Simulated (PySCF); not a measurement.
Run report: C₃H₈BGa, geometry relaxation

System: C₃H₈BGa, SMILES B[CH2][GaH][CH]=C.
Method: PBE0-D3(BJ)/def2-SVP geometry optimisation, gas phase (PySCF 2.14.0).

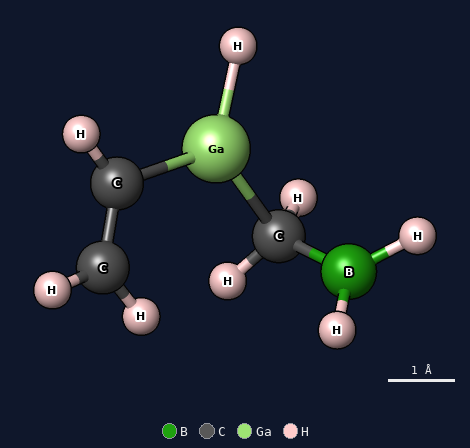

*The starting structure (ball-and-stick view, seen at a tilt). Sticks mark near contacts.*

Bond lengths as drawn: B–C 1.51 Å, B–H 1.17 to 1.19 Å, C–C 1.32 Å, C–Ga 2.06 to 2.08 Å, C–H 1.07 to 1.09 Å and Ga–H 1.62 Å.

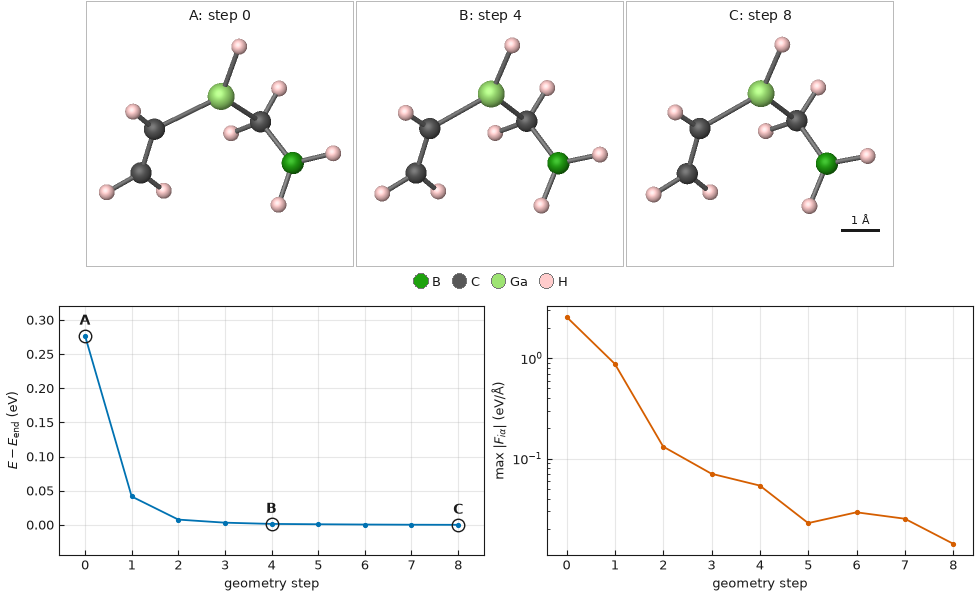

*Frames of the relaxation (ball-and-stick view, seen at a tilt) above the curves, on which the letters mark them (steps are counted from 0).*

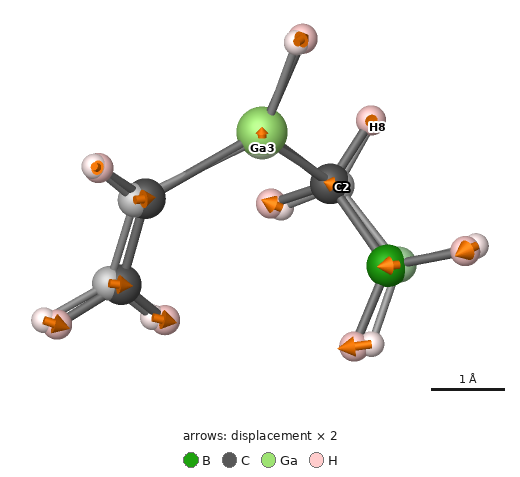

*Start (faint) and end (solid) with the displacements as orange arrows, magnified 2 times (ball-and-stick view, seen at a tilt). The two geometries are laid on each other by the best rigid fit.*

After 8 geometry steps the energy has fallen by 0.277 eV. The largest force component goes from 2.6 to 0.014 eV/Å. The atom that moves furthest after the best rigid fit is H6 (0.24 Å). By element the largest moves are H 0.24 Å, C 0.17 Å, B 0.17 Å, Ga 0.08 Å. Distances before and after: Ga3–C4 2.075 → 1.948 Å, C2–Ga3 2.062 → 2.015 Å, Ga3–H10 1.616 → 1.569 Å, B1–H6 1.172 → 1.214 Å. Among the angles that change: C4–Ga3–H10 115.7° → 124.1°, C2–Ga3–C4 123.5° → 117.4°, C5–C4–H11 122.4° → 117.8°. (Atoms are counted from 1 in the order of the input.)

The input and output of the run follow.

The input:
```
{"job": {"xc": "PBE0", "basis": "def2-SVP", "d3": "d3bj", "grid": 1, "shake": 0.01, "kind": "geom"}, "charge": 0, "multiplicity": 1}
B     -1.872340    -0.612380    -0.947610
C     -1.178400    -1.200820     0.252740
Ga    -0.230150     0.447820     1.050430
C      1.637490     1.105400     0.429540
C      2.144710     0.558920    -0.664310
H     -1.348820    -0.494080    -1.989600
H     -2.967000    -0.151930    -0.839110
H     -1.786390    -1.572420     1.060900
H     -0.367850    -1.900500     0.060710
H     -0.880900     1.254160     2.289990
H      2.135420     1.889470     0.963980
H      3.111980     0.868380    -1.050550
H      1.608080    -0.208910    -1.211180
```

The first line tells a small driver script what to run in PySCF; the rest is the geometry in Å.

Launched with:
```bash
OMP_NUM_THREADS=1 python <driver script> task.json out
```

What the program printed:
```
step   0  E = -2067.99122954  max force = 0.050272
step   1  E = -2067.99987791  max force = 0.017093
step   2  E = -2068.00112152  max force = 0.002562
step   3  E = -2068.00128687  max force = 0.001375
step   4  E = -2068.00135442  max force = 0.001048
step   5  E = -2068.00137226  max force = 0.000444
step   6  E = -2068.00138709  max force = 0.000568
step   7  E = -2068.00139722  max force = 0.000491
step   8  E = -2068.00140312  max force = 0.000277
optimisation converged
```

Trajectory as extended XYZ (Å, eV, eV/Å), 8 of the 9 frames kept, from step=0 to step=8:
```
13
Properties=species:S:1:pos:R:3:forces:R:3 step=0 energy=-56272.90763
B    -1.8723   -0.6124   -0.9476   -0.3420   0.0811   0.5216
C    -1.1784   -1.2008    0.2527    0.7677   0.4504   0.0298
Ga   -0.2301    0.4478    1.0504    0.8434   0.5562   0.0949
C     1.6375    1.1054    0.4295   -2.5851  -1.0936   0.5616
C     2.1447    0.5589   -0.6643    0.4060   0.0292  -0.2689
H    -1.3488   -0.4941   -1.9896    0.5659   0.0228  -0.8893
H    -2.9670   -0.1519   -0.8391   -0.4873   0.2011   0.0573
H    -1.7864   -1.5724    1.0609   -0.5790  -0.0226   0.6699
H    -0.3679   -1.9005    0.0607    0.5305  -0.1644  -0.2046
H    -0.8809    1.2542    2.2900    0.0611  -0.3664  -0.4114
H     2.1354    1.8895    0.9640    0.5212   0.6067   0.4341
H     3.1120    0.8684   -1.0506    0.3515   0.0265  -0.3118
H     1.6081   -0.2089   -1.2112   -0.0540  -0.3270  -0.2833
13
Properties=species:S:1:pos:R:3:forces:R:3 step=1 energy=-56273.14297
B    -1.8028   -0.5626   -0.9353   -0.0752   0.0137   0.1531
C    -1.1049   -1.1575    0.2730    0.1551  -0.0677   0.1624
Ga   -0.2591    0.4846    1.1092    0.5922   0.0943  -0.2350
C     1.5314    1.0384    0.4101   -0.8790  -0.1281   0.3668
C     2.0628    0.4974   -0.6925    0.0223   0.0629   0.0836
H    -1.2310   -0.4119   -1.9827    0.1607  -0.0131  -0.2047
H    -2.9267   -0.1333   -0.8477   -0.1606   0.0737   0.0228
H    -1.7316   -1.5647    1.0775   -0.1601   0.0952   0.0538
H    -0.2513   -1.8240    0.0768    0.1370   0.1178  -0.0657
H    -0.9240    1.2486    2.3229   -0.0060  -0.1359  -0.1415
H     2.0675    1.8386    0.9331    0.1568  -0.0042  -0.0256
H     3.0361    0.8109   -1.0849    0.0534   0.0056  -0.0828
H     1.5399   -0.2813   -1.2538    0.0034  -0.1143  -0.0872
13
Properties=species:S:1:pos:R:3:forces:R:3 step=2 energy=-56273.17681
B    -1.7734   -0.5415   -0.9333    0.0640  -0.0153   0.0284
C    -1.0770   -1.1475    0.2737   -0.0795  -0.1318   0.0603
Ga   -0.2409    0.4772    1.1051   -0.0105   0.0204   0.0462
C     1.4894    1.0323    0.4203   -0.0185   0.0391   0.0688
C     2.0124    0.4821   -0.6842    0.0573   0.0017  -0.0190
H    -1.1686   -0.4054   -1.9752   -0.0246   0.0076  -0.0551
H    -2.8998   -0.0961   -0.8574    0.0164   0.0001   0.0101
H    -1.7148   -1.5446    1.0783   -0.0305   0.0469  -0.0147
H    -0.2099   -1.7979    0.0750    0.0068   0.0596  -0.0353
H    -0.9247    1.2156    2.3060   -0.0756  -0.0320   0.0220
H     2.0441    1.8297    0.9317    0.0835  -0.0010  -0.0822
H     2.9755    0.7964   -1.1066    0.0028  -0.0003   0.0008
H     1.4940   -0.3172   -1.2277    0.0085   0.0051  -0.0303
13
Properties=species:S:1:pos:R:3:forces:R:3 step=3 energy=-56273.18131
B    -1.7761   -0.5461   -0.9325   -0.0233   0.0037  -0.0009
C    -1.0892   -1.1527    0.2794   -0.0019  -0.0707  -0.0133
Ga   -0.2415    0.4708    1.1045    0.0194   0.0399   0.0055
C     1.4939    1.0283    0.4200    0.0281   0.0259   0.0126
C     2.0321    0.4909   -0.6850   -0.0199  -0.0112  -0.0098
H    -1.1925   -0.4186   -1.9901    0.0086  -0.0177   0.0329
H    -2.8979   -0.0904   -0.8461    0.0079   0.0102  -0.0008
H    -1.7357   -1.5344    1.0846   -0.0026   0.0297  -0.0276
H    -0.2239   -1.8055    0.0830    0.0000   0.0124  -0.0067
H    -0.9432    1.2015    2.3010   -0.0348  -0.0214   0.0152
H     2.0556    1.8242    0.9267    0.0207  -0.0015  -0.0143
H     2.9978    0.8190   -1.0913   -0.0102  -0.0074   0.0056
H     1.5269   -0.3038   -1.2486    0.0080   0.0082   0.0017
13
Properties=species:S:1:pos:R:3:forces:R:3 step=5 energy=-56273.18363
B    -1.7442   -0.5390   -0.9412    0.0049   0.0035  -0.0006
C    -1.0801   -1.1519    0.2790    0.0060   0.0101  -0.0228
Ga   -0.2433    0.4744    1.1216    0.0015   0.0143  -0.0008
C     1.4922    1.0311    0.4321    0.0120   0.0041  -0.0129
C     1.9993    0.4893   -0.6858   -0.0095  -0.0066  -0.0056
H    -1.1413   -0.4283   -1.9889   -0.0035  -0.0027   0.0026
H    -2.8584   -0.0632   -0.8718   -0.0009   0.0069  -0.0011
H    -1.7427   -1.5237    1.0740    0.0017  -0.0064   0.0071
H    -0.2136   -1.8053    0.0933   -0.0064  -0.0154   0.0157
H    -0.9730    1.1763    2.3205    0.0047  -0.0110  -0.0048
H     2.0786    1.8162    0.9271   -0.0083  -0.0027   0.0123
H     2.9615    0.8020   -1.1112    0.0019   0.0072   0.0086
H     1.4714   -0.2946   -1.2430   -0.0042  -0.0014   0.0023
13
Properties=species:S:1:pos:R:3:forces:R:3 step=6 energy=-56273.18403
B    -1.7351   -0.5380   -0.9457    0.0042  -0.0065   0.0128
C    -1.0842   -1.1541    0.2798    0.0090   0.0159  -0.0224
Ga   -0.2411    0.4711    1.1220   -0.0292  -0.0174   0.0048
C     1.4931    1.0293    0.4364    0.0099  -0.0005  -0.0152
C     1.9945    0.4956   -0.6878    0.0163   0.0058  -0.0029
H    -1.1288   -0.4450   -1.9923    0.0056   0.0017  -0.0116
H    -2.8410   -0.0424   -0.8824   -0.0039   0.0069   0.0016
H    -1.7541   -1.5135    1.0744   -0.0029  -0.0030   0.0078
H    -0.2247   -1.8189    0.1033   -0.0022  -0.0103   0.0088
H    -0.9764    1.1624    2.3220    0.0029   0.0068   0.0095
H     2.0835    1.8075    0.9368   -0.0057   0.0050   0.0133
H     2.9569    0.8115   -1.1105    0.0017  -0.0038  -0.0055
H     1.4637   -0.2822   -1.2504   -0.0058  -0.0005  -0.0010
13
Properties=species:S:1:pos:R:3:forces:R:3 step=7 energy=-56273.18431
B    -1.7254   -0.5369   -0.9504    0.0060  -0.0054   0.0099
C    -1.0895   -1.1567    0.2807    0.0025   0.0007  -0.0036
Ga   -0.2416    0.4659    1.1240   -0.0208  -0.0252  -0.0015
C     1.4931    1.0257    0.4399    0.0158   0.0109  -0.0094
C     1.9924    0.5033   -0.6906   -0.0073  -0.0097  -0.0026
H    -1.1131   -0.4599   -1.9948    0.0037   0.0029  -0.0143
H    -2.8226   -0.0210   -0.8943   -0.0015   0.0025   0.0025
H    -1.7673   -1.5045    1.0741   -0.0067   0.0029   0.0003
H    -0.2373   -1.8338    0.1147    0.0014   0.0021   0.0002
H    -0.9785    1.1514    2.3266    0.0077   0.0109   0.0080
H     2.0844    1.7976    0.9488    0.0008   0.0063   0.0100
H     2.9545    0.8193   -1.1139    0.0004   0.0053   0.0067
H     1.4571   -0.2670   -1.2591   -0.0020  -0.0042  -0.0063
13
Properties=species:S:1:pos:R:3:forces:R:3 step=8 energy=-56273.18447
B    -1.7150   -0.5354   -0.9552   -0.0048   0.0019  -0.0004
C    -1.0929   -1.1587    0.2809    0.0011  -0.0124   0.0084
Ga   -0.2427    0.4608    1.1273   -0.0073  -0.0142   0.0000
C     1.4920    1.0221    0.4427   -0.0081   0.0045   0.0052
C     1.9874    0.5069   -0.6928    0.0038   0.0066   0.0075
H    -1.0990   -0.4677   -1.9986    0.0026  -0.0017  -0.0003
H    -2.8059   -0.0054   -0.9041   -0.0007   0.0006   0.0006
H    -1.7784   -1.4982    1.0716   -0.0076   0.0053  -0.0103
H    -0.2457   -1.8441    0.1235    0.0042   0.0085  -0.0020
H    -0.9770    1.1454    2.3327    0.0091   0.0040   0.0005
H     2.0842    1.7896    0.9579    0.0051  -0.0015  -0.0049
H     2.9495    0.8263   -1.1137   -0.0002  -0.0034  -0.0045
H     1.4499   -0.2583   -1.2665    0.0029   0.0019   0.0001
```

Results in brief:

- outcome: converged
- total energy: −2068.001403 hartree
- dipole moment: 1.66 D
- point group: C1
- hardware: 1 CPU thread, shared host
- wall time: 63 s
- peak memory: 0.5 GiB

Hardware: one thread of Arm Neoverse V1. The machine was shared with other jobs.
